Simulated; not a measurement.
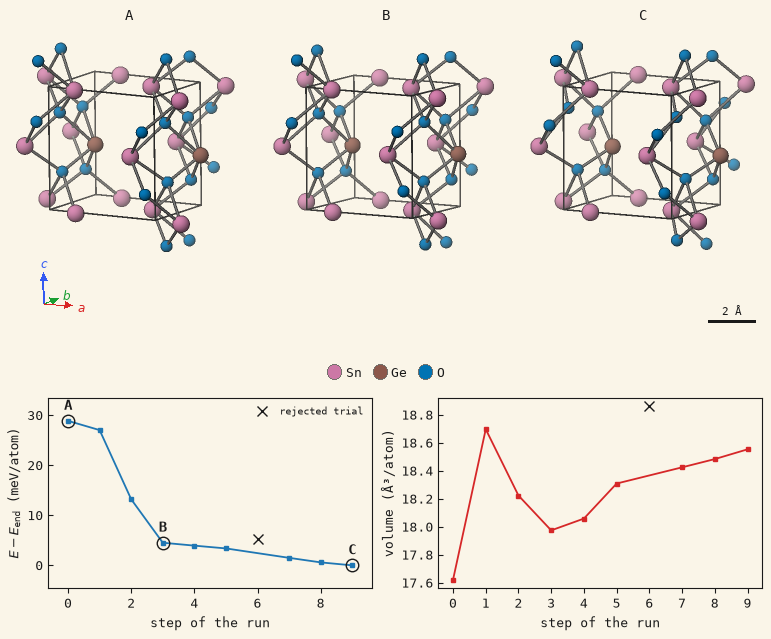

Frames of a relaxation of solid Sn3GeO4 (a generated structure, set up in P1) (coarse preliminary run), marked on the history of the run. Style: ball-and-stick. Shown: the cell of the calculation, slightly off an axis.

These are results of DFT PBE, scalar-relativistic, plane waves, PAW, not measurements. Set-up: plane-wave cutoff 420 eV; k-point mesh 4 × 4 × 4; occupations gaussian; smearing width 0.1 eV; no spin polarisation; cell and atoms relaxed; force threshold 0.025 eV/Å; at most 60 steps.

Describe the path.

The run was cut off at its time limit before the relaxation converged, so the last structure is only a point on the way. The largest move relative to the cell is that of an O atom, 0.41 Å along [−2 −3 2]. Largest moves by element: O 0.41 Å, Ge 0.21 Å, Sn 0.11 Å. The volume changes by +5.3 %, with a 4.958 → 5.061 Å (+2.1 %), b 5.272 → 5.416 Å (+2.7 %), c 5.401 → 5.423 Å (+0.4 %), α 91.7° → 93.0°, β 92.3° → 90.9°, γ 90.6° → 89.7°. Some distances before and after: Ge–O 2.318 → 2.947 Å, O–Sn 2.226 → 2.473 Å, Ge–O 2.173 → 1.942 Å, O–Sn 2.155 → 2.314 Å. Among the angles between lasting bonds that change: O–Sn–O 69.1° → 80.0°, Sn–O–Sn 105.8° → 116.3°, Sn–O–Ge 112.0° → 121.4°. The space group stays P1 (No. 1). Over 8 accepted moves (9 points after the start) the energy falls by 28.9 meV per atom. The largest force component goes from 0.6 to 0.088 eV/Å. The pressure goes from 1.10 to 0.18 GPa. The line search rejected the trial step at point 6 of the run. From step 0 to 3: an O atom moves most (0.13 Å), volume +2.0 %, energy −24.4 meV per atom. From step 3 to 9: an O atom moves most (0.40 Å), volume +3.2 %, energy −4.5 meV per atom.

Limits of the set-up: layers or molecules are held without a dispersion correction, so their spacing is unreliable.

Time and hardware: the PBE cell relaxation behind this (8 atoms in its input) was stopped at its time limit after 9.6 min of wall time on one thread of Intel Xeon at 2.5 GHz (Skylake/Cascade Lake), with a peak memory of 0.5 GiB. The command was `dft run input.yaml --threads 1 --pin off --max-ram 2560MiB --backend cpu --events-out ev --progress --plain --runs-dir out`. The host was shared, so the time is rough. The program was a development build.
